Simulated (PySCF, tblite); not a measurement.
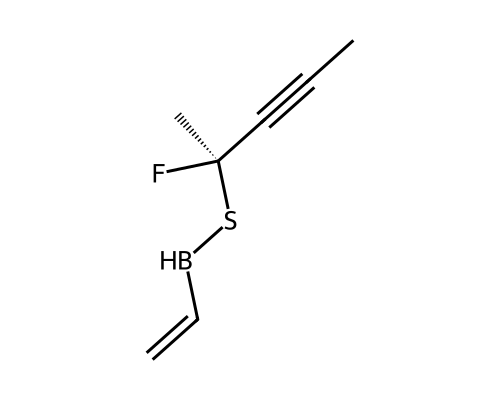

2D structure.

Question: Give its SMILES.

Answer: C=CBS[C@@](C)(F)C#CC

Question: Give the formula, hydrogens included.

Answer: C7H10BFS.

Question: An optimisation with GFN2-xTB gave a structure of which point group?

Answer: C1.

The parts below concern this one geometry. Atoms keep their numbers from picture to picture. The computed structure is the end point of a GFN2-xTB optimisation. A GFN2-xTB frequency run at this geometry shows a minimum.

### Shape

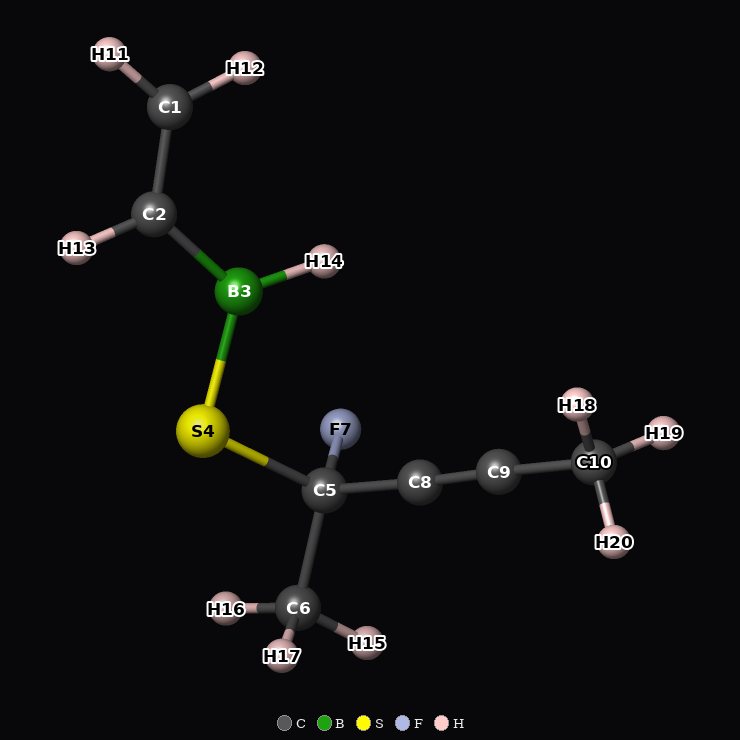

The atoms are numbered. A GFN2-xTB frequency run at this geometry shows a minimum.

List the bonds and their lengths. Leave out bonds to hydrogen.

```csv
bond,length (Å),order
C1–C2,1.333,double
C2–B3,1.545,single
B3–S4,1.768,single
S4–C5,1.875,single
C5–C6,1.519,single
C5–F7,1.384,single
C5–C8,1.445,single
C8–C9,1.200,triple
C9–C10,1.443,single
```

### Charges

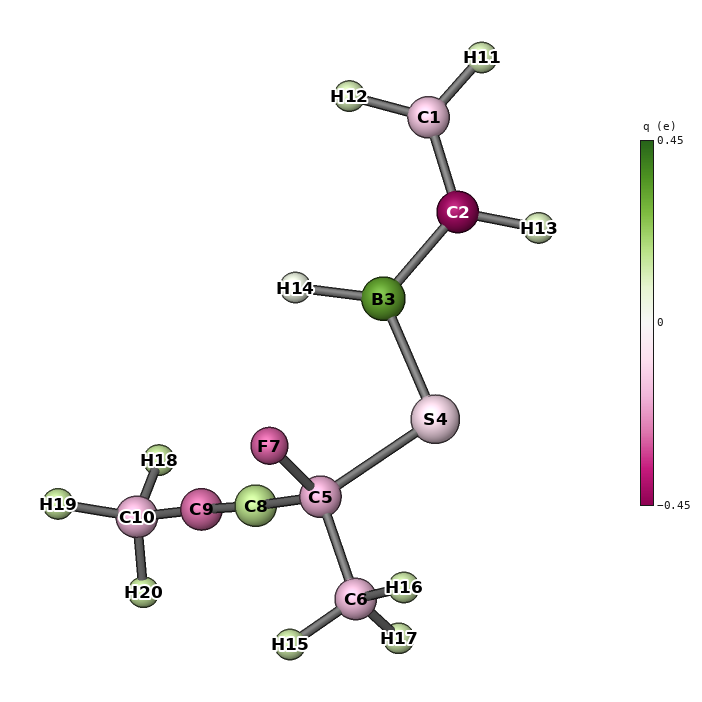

Atoms are coloured by their Mulliken charges. A GFN2-xTB frequency run at this geometry shows a minimum. Properties computed with PBE0/pcSseg-1, gas phase (PySCF 2.14.0).

List the Mulliken charges.

```csv
atom,value (e)
C1,−0.14
C2,−0.42
B3,0.32
S4,−0.09
C5,−0.19
C6,−0.16
F7,−0.29
C8,0.17
C9,−0.28
C10,−0.18
H11,0.12
H12,0.12
H13,0.11
H14,0.04
H15,0.14
H16,0.13
H17,0.13
H18,0.15
H19,0.15
H20,0.15
```

### Quadrupole coupling

A GFN2-xTB frequency run at this geometry shows a minimum. Electric field gradients from the ground-state density, PBE0/pcSseg-1 (PySCF 2.14.0), non-relativistic apart from any core potentials.

Give the largest field-gradient component, the quadrupole coupling constant and the asymmetry for 11B at B3 (Q = 40.59 mb), 33S at S4 (Q = −67.81 mb).

| atom | V_zz (a.u.) | e²qQ/h (MHz) | η |
| --- | --- | --- | --- |
| B3 | 0.452 | 4.31 | 0.42 |
| S4 | 2.029 | −32.3 | 0.24 |

### NMR shielding

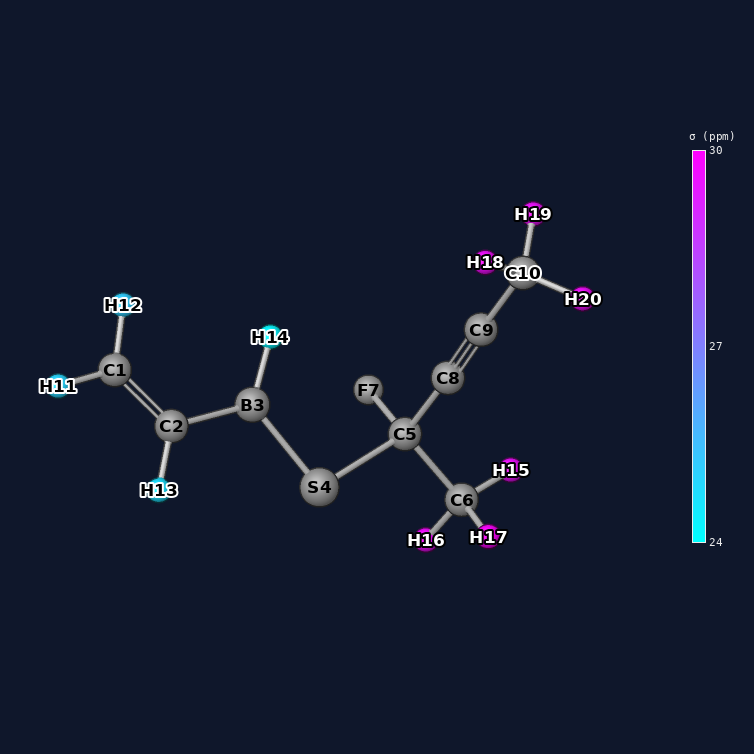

Atoms are coloured by their isotropic NMR shieldings (H only, the others grey). A GFN2-xTB frequency run at this geometry shows a minimum. Method: GIAO PBE0/pcSseg-1 NMR shielding, non-relativistic, gas phase (PySCF 2.14.0).

Question: Which H atom is the most shielded (lowest chemical shift)?

Answer: H17 (29.94 ppm).

Question: Which H atom is the least shielded (highest chemical shift)?

Answer: H14 (24.23 ppm).

Question: How wide is the range of H shifts?

Answer: 5.71 ppm.

List the isotropic NMR shieldings of the H atoms.

```json
{"atom": "H11", "σ (ppm)": "24.96"}
{"atom": "H12", "σ (ppm)": "25.16"}
{"atom": "H13", "σ (ppm)": "24.74"}
{"atom": "H14", "σ (ppm)": "24.23"}
{"atom": "H15", "σ (ppm)": "29.60"}
{"atom": "H16", "σ (ppm)": "29.65"}
{"atom": "H17", "σ (ppm)": "29.94"}
{"atom": "H18", "σ (ppm)": "29.65"}
{"atom": "H19", "σ (ppm)": "29.57"}
{"atom": "H20", "σ (ppm)": "29.66"}
```

### Electronic properties

A GFN2-xTB frequency run at this geometry shows a minimum. Method: PBE0/pcSseg-1, gas phase (PySCF 2.14.0).

Computed properties:

- dipole moment: 2.32 D
- HOMO energy (Kohn–Sham orbital): −7.25 eV
- LUMO energy (Kohn–Sham orbital): −1.55 eV
- HOMO–LUMO gap: 5.70 eV

Mulliken values depend strongly on the basis set and can even reverse the polarity of a bond. The geometry is semi-empirical. Around B such bond lengths and angles can be off by a tenth of an ångström or more and by several degrees, and values that hang on the shape move with them.

Wall time with 20 atoms in the input: PBE0/pcSseg-1 NMR shielding in PySCF, 3 min, on one thread of Intel Xeon at 2.5 GHz. Time covers all that its run computed. The hosts were shared with other jobs, which can slow a run.
